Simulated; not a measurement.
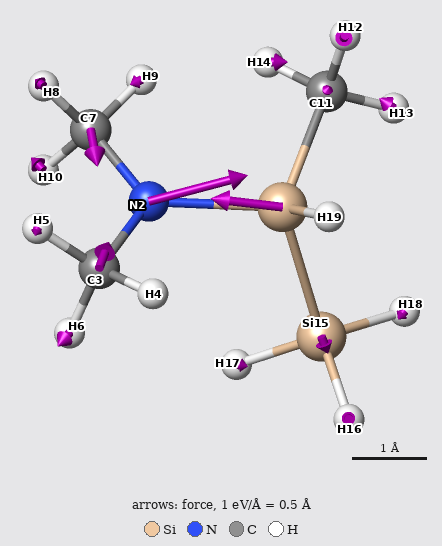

Starting geometry of C3H13NSi2 with the computed forces as purple arrows. The picture is a ball-and-stick view, seen from a free direction.

The run prepares the start of a later molecular dynamics calculation, from a guessed geometry.

The calculation used an electronic-structure code, RKS LDA/STO-3G.

Input
```yaml
crystal:
  periodic: [false, false, false]
  atoms:
    - { symbol: Si, position_ang: [0.0, 0.0, 0.0] }
    - { symbol: "N", position_ang: [0.0, 0.0, 1.82] }
    - { symbol: C, position_ang: [-1.2162, -0.3762, 2.555] }
    - { symbol: H, position_ang: [-1.8642, -0.9999, 1.9045] }
    - { symbol: H, position_ang: [-0.9378, -0.9533, 3.4614] }
    - { symbol: H, position_ang: [-1.7663, 0.5401, 2.8549] }
    - { symbol: C, position_ang: [1.2162, 0.3762, 2.555] }
    - { symbol: H, position_ang: [1.4641, -0.4163, 3.2916] }
    - { symbol: H, position_ang: [2.0585, 0.4943, 1.8418] }
    - { symbol: H, position_ang: [1.0457, 1.3351, 3.0874] }
    - { symbol: C, position_ang: [1.7634, 0.0, -0.6227] }
    - { symbol: H, position_ang: [2.1111, -1.0463, -0.7509] }
    - { symbol: H, position_ang: [1.8119, 0.5276, -1.5981] }
    - { symbol: H, position_ang: [2.4154, 0.5187, 0.1108] }
    - { symbol: Si, position_ang: [-1.0456, 1.8115, -0.7393] }
    - { symbol: H, position_ang: [-2.4302, 1.478, -1.0607] }
    - { symbol: H, position_ang: [-1.0215, 2.8436, 0.2931] }
    - { symbol: H, position_ang: [-0.3743, 2.3069, -1.9374] }
    - { symbol: H, position_ang: [-0.6877, -1.1914, -0.4862] }
basis:
  gaussian: { orbitals: STO-3G }
hamiltonian:
  xc: lda
relax:
  f_tol: 0.02
  max_steps: 40
output:
  orbitals: {}
```

Command:
```bash
dft run input.yaml --threads 1 --pin off --max-ram 2048MiB --backend cpu --events-out ev --progress --plain --runs-dir out
```

### Is this structure relaxed? If not, where do the atoms go?

It isn't relaxed: the largest force vector, on N2, is 2.79 eV/Å. The final displacements have little in common with the starting forces (cosine between the two patterns 0.11). The largest move after the best rigid fit is that of H16, 1.14 Å. By element the largest moves are H 1.14 Å, N 0.48 Å, Si 0.33 Å, C 0.30 Å. Near-neighbour distances that change, for instance: Si1–N2 1.820 → 1.779 Å, Si1–Si15 2.218 → 2.257 Å, N2–C3 1.470 → 1.483 Å, C11–H12 1.110 → 1.098 Å. Among the angles between lasting bonds that change: C3–N2–C7 120.0° → 109.6°, Si1–N2–C3 120.0° → 113.4°, Si1–N2–C7 120.0° → 114.0°. Among other motions, groups turn about Si1–C11 by about 35°, Si1–Si15 by about 35°. The energy falls by 43.0 kJ/mol in 21 geometry steps. The largest force component goes from 2.6 to 0.016 eV/Å. The forces were under the threshold at step 12 (counted from 0), but the run went on from there.

Limits of the set-up: STO-3G is a minimal basis, so the numbers are rough.

The LDA/STO-3G relaxation behind this (19 atoms in its input) took 2.3 min of wall time on one thread of Arm Neoverse N1, with a peak memory of 0.14 GiB. The host was shared, and the program was a development build.
